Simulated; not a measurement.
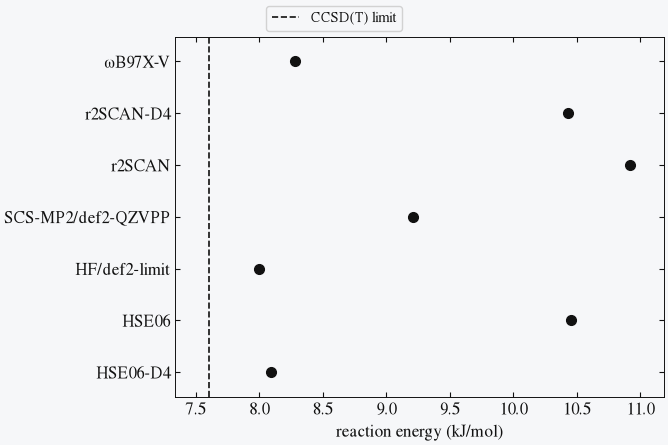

Electronic reaction energy of C₂H₆FNSi (CN(C)[Si]F) [singlet] + Si₂NH₇ ([SiH3]N[SiH3]) → Si₃NH₆F (F[Si]N([SiH3])[SiH3]) [singlet] + C₂H₇N (CNC) (SMILES in brackets) at several levels (functionals in def2-TZVPP unless a basis is named), isolated molecules at PBE0-D4 triple-zeta geometries, minima by their frequencies, no zero-point or thermal terms. The line is frozen-core CCSD(T) at the basis limit (MP2 extrapolated from triple and quadruple zeta, plus CCSD(T) less MP2 in a smaller set). No dispersion term is added to r2SCAN and HSE06. The distance of SCS-MP2/def2-QZVPP to the limit includes basis error.

What range do the values span, the line included?

Answer. From 7.6 kJ/mol (CCSD(T) limit) to 10.9 kJ/mol (r2SCAN).

Give the values.

Answer.
| level | kJ/mol | less CCSD(T) limit |
| --- | --- | --- |
| ωB97X-V | 8.3 | 0.7 |
| r2SCAN-D4 | 10.4 | 2.8 |
| r2SCAN | 10.9 | 3.3 |
| SCS-MP2/def2-QZVPP | 9.2 | 1.6 |
| HF/def2-limit | 8.0 | 0.4 |
| HSE06 | 10.5 | 2.9 |
| HSE06-D4 | 8.1 | 0.5 |
| CCSD(T) limit | 7.6 | 0.0 |

Caveats: one conformer of each flexible molecule.
